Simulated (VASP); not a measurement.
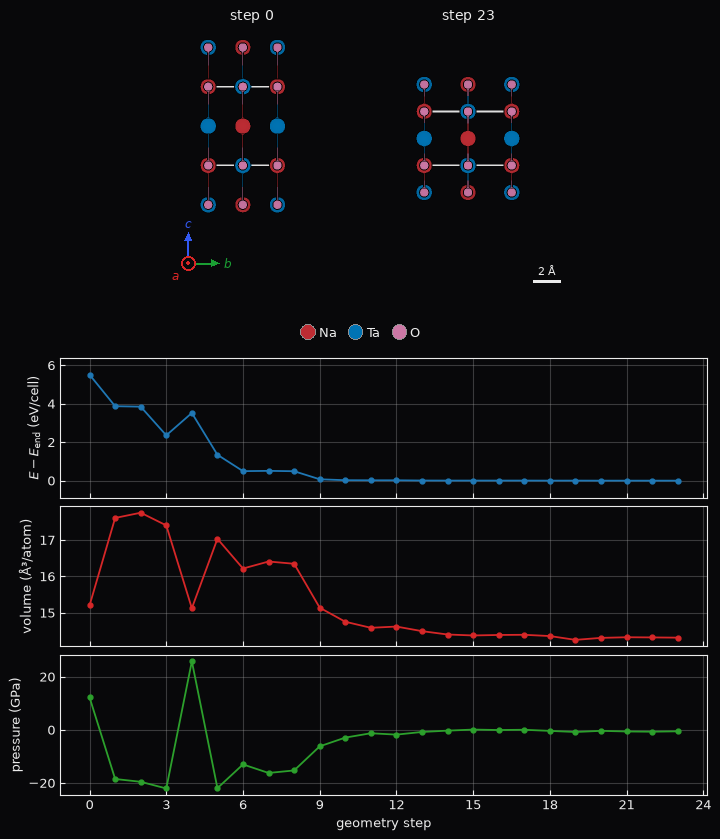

First and last geometry of a relaxation of a crystal of NaTaO2 (a generated structure, set up in Immm), with the history of the run. The picture is a ball-and-stick view of the conventional cell (2 times the calculation's cell), seen along the a axis. Lengths and directions refer to the drawn axes.

The run lets cell and atoms move.

All numbers below come from Kohn-Sham DFT of a periodic cell, PBE, VASP PAW PBE potentials, recommended in VASP 6.6.1.

Input
```
PREC = Normal
ENCUT = 520
EDIFF = 1E-4
ISMEAR = 0
SIGMA = 0.15
LREAL = False
LASPH = True
NELM = 60
ALGO = Fast
ISIF = 3
LWAVE = False
LCHARG = False
GGA = PE
IBRION = 2
NSW = 24
EDIFFG = -0.08
KPAR = 2
```

Command:
```bash
cat potpaw_PBE.64/Na_pv/POTCAR potpaw_PBE.64/Ta_pv/POTCAR potpaw_PBE.64/O/POTCAR > POTCAR
mpirun -np 2 vasp_std > vasp.out
```

### What do the curves and the structures tell?

The relaxation stopped without meeting its thresholds, so the last structure isn't shown to be converged. The energy falls by 5.510 eV per cell of the calculation in 23 geometry steps. All forces vanish by symmetry, so only the cell relaxes. Pressure: 12.21 GPa at the start and −0.54 GPa at the end. The atoms keep their places relative to the cell (all moves are under 0.005 Å). The volume changes by −5.8 %, with a 3.805 → 4.129 Å (+8.5 %), b 5.302 → 6.708 Å (+26.5 %), c 6.030 → 4.135 Å (−31.4 %). Some distances before and after: O–Ta 3.015 → 2.068 Å, Na–O 3.015 → 2.068 Å, Na–Ta 2.651 → 3.354 Å, Na–Ta 3.565 → 2.922 Å. The space group (tolerance 0.01 Å) goes from Immm (No. 71) to I4/mmm (No. 139).

| step | E − E(0), meV/atom | pressure, GPa | volume, Å³/atom |
| --- | --- | --- | --- |
| 0 | 0.00 | 12.21 | 15.205 |
| 1 | -409.70 | -18.49 | 17.607 |
| 2 | -415.65 | -19.55 | 17.750 |
| 3 | -788.39 | -22.06 | 17.402 |
| 4 | -497.33 | 25.82 | 15.125 |
| 5 | -1040.99 | -21.94 | 17.034 |
| 6 | -1253.97 | -13.00 | 16.217 |
| 7 | -1250.15 | -16.22 | 16.409 |
| 8 | -1254.85 | -15.27 | 16.348 |
| 9 | -1359.60 | -6.19 | 15.140 |
| 10 | -1371.71 | -2.90 | 14.754 |
| 11 | -1372.81 | -1.27 | 14.588 |
| 12 | -1372.80 | -1.79 | 14.622 |
| 13 | -1375.78 | -0.78 | 14.496 |
| 14 | -1376.49 | -0.28 | 14.404 |
| 15 | -1376.45 | 0.12 | 14.378 |
| 16 | -1376.48 | -0.05 | 14.391 |
| 17 | -1376.49 | 0.05 | 14.396 |
| 18 | -1377.23 | -0.38 | 14.362 |
| 19 | -1376.87 | -0.79 | 14.257 |
| 20 | -1377.55 | -0.36 | 14.311 |
| 21 | -1377.54 | -0.60 | 14.329 |
| 22 | -1377.55 | -0.68 | 14.324 |
| 23 | -1377.55 | -0.54 | 14.317 |

Run time: the PBE cell relaxation behind this (4 atoms in its input) lasted 1.9 min of wall time on 2 MPI ranks of Intel Xeon Platinum 8488C (Sapphire Rapids). The host was shared with other jobs, which can slow a run.
